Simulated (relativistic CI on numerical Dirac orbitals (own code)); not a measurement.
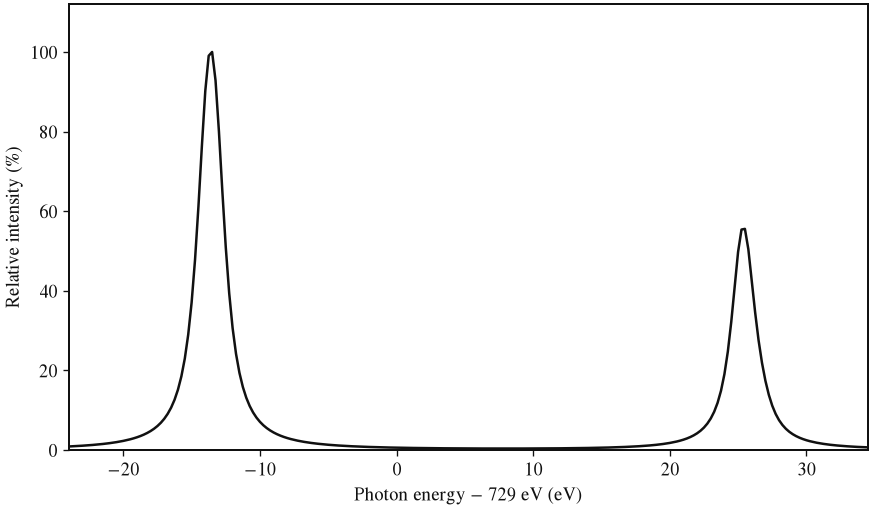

N₄,₅ X-ray absorption of Pa⁵⁺, [Rn], in a field of Oh symmetry with B40 = 13,440, B60 = 1,950 cm⁻¹ (Wybourne parameters). Multiplet model: relativistic Dirac–Coulomb–Breit theory, one configuration a step, Slater integrals scaled by 0.7, 80 K, Voigt broadening (Lorentzian 1.8 eV, Gaussian 0.5 eV full widths), computed with a radial Dirac CI code.

Q: What does the spectrum show?

A: The main maxima lie at 715.4 eV (100) and 754.4 eV (56), heights in % of the largest; the centroid is at 729.1 eV. The lower edge holds 0.65 of the intensity (branching ratio, edges parted at 735 eV), and the core spin-orbit splitting of the orbitals is 40.3 eV. The ground state has S = 0.00.

Limits of the model: free-ion energies, so absolute edge positions are off by a few eV from solids.
